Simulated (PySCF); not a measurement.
C₈H₆FN₂P (SMILES Fc1ccccc1-n1cpcn1)

```yaml
atoms:
  - { symbol: F, position_ang: [-0.5217, -2.2701, 0.7266] }
  - { symbol: C, position_ang: [-0.9517, -1.0563, 0.3183] }
  - { symbol: C, position_ang: [-2.3172, -0.8520, 0.2518] }
  - { symbol: C, position_ang: [-2.8095, 0.3816, -0.1322] }
  - { symbol: C, position_ang: [-1.9277, 1.4029, -0.4476] }
  - { symbol: C, position_ang: [-0.5654, 1.1909, -0.3861] }
  - { symbol: C, position_ang: [-0.0458, -0.0471, -0.0056] }
  - { symbol: N, position_ang: [1.3451, -0.1952, 0.0557] }
  - { symbol: C, position_ang: [2.0503, -1.3491, -0.0103] }
  - { symbol: P, position_ang: [3.7448, -1.0920, 0.0863] }
  - { symbol: C, position_ang: [3.3418, 0.6214, 0.2105] }
  - { symbol: N, position_ang: [2.0743, 0.9088, 0.1722] }
  - { symbol: H, position_ang: [-2.9739, -1.6661, 0.5144] }
  - { symbol: H, position_ang: [-3.8748, 0.5423, -0.1800] }
  - { symbol: H, position_ang: [-2.3030, 2.3696, -0.7443] }
  - { symbol: H, position_ang: [0.1332, 1.9771, -0.6232] }
  - { symbol: H, position_ang: [1.5475, -2.2889, -0.1326] }
  - { symbol: H, position_ang: [4.0449, 1.4285, 0.3146] }
```

Geometry: GFN2-xTB.

Theory: PBE0/pcSseg-1, SCF density, gas phase, non-relativistic in PySCF 2.14.0.

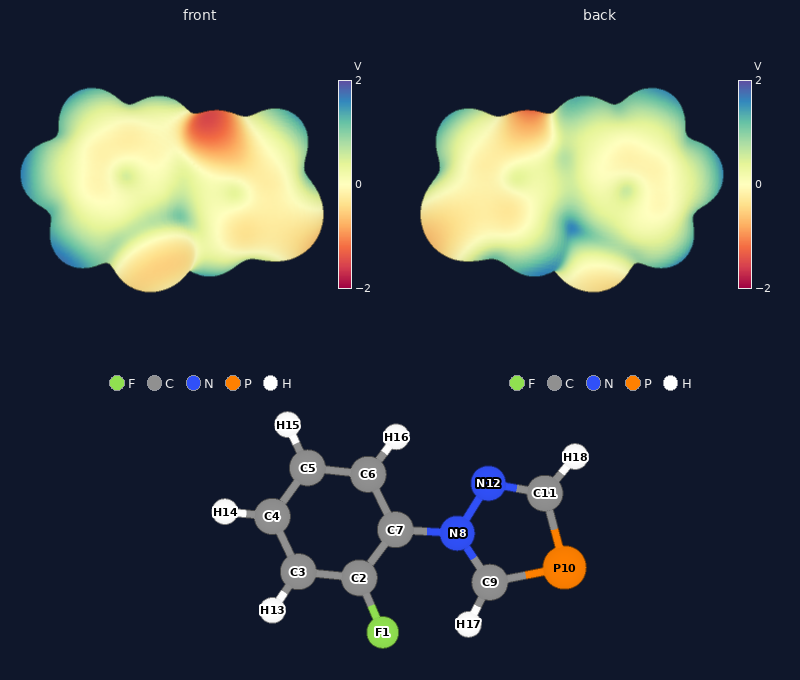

Figure 1. The electrostatic potential painted on the density surface at 0.004 e/bohr³, seen from the front and from behind; red is negative and blue positive. The bare structure is drawn below in the same view.

Question: Which sites attract a positive test charge, and which a negative one?

Answer: A positive charge is drawn to the negative regions and a negative charge to the positive ones. The most negative region (about −1.4 V, or −32 kcal/mol for a unit charge) lies over N12, the most positive (about +1.6 V, or +37 kcal/mol for a unit charge) over the C and H atoms. N12 is a likely acceptor of a hydrogen bond.

Question: How polar is the molecule by this calculation?

Answer: Its dipole moment is 2.75 D.

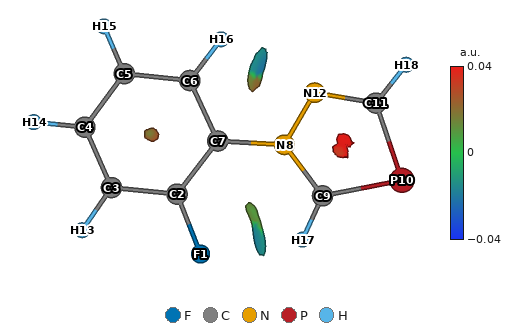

Figure 2. Non-covalent interaction (NCI) plot: the surface where the reduced density gradient is 0.5, for densities under 0.05 a.u., coloured by sign(λ₂)ρ; seen across its widest extent.

Question: Identify the weak interactions.

Answer: Between H17 and C9 on one side and F1 on the other: a weak contact, attractive (blue-green) on one side and crowded (olive to red) on the other; between H16 and C6 on one side and N12 on the other: a weak contact, attractive (blue-green) on one side and crowded (olive to red) on the other; inside the ring or cage of C2, C3, C4, C5, C6 and C7: steric crowding (red); inside the ring or cage of N8, C9, P10, C11 and N12: steric crowding (red).

The PBE0/pcSseg-1 NMR shielding run behind this (18 atoms in its input) took 53 s of wall time on one thread of Arm Neoverse V2, with a peak memory of 1.1 GiB. The host was shared with other jobs.
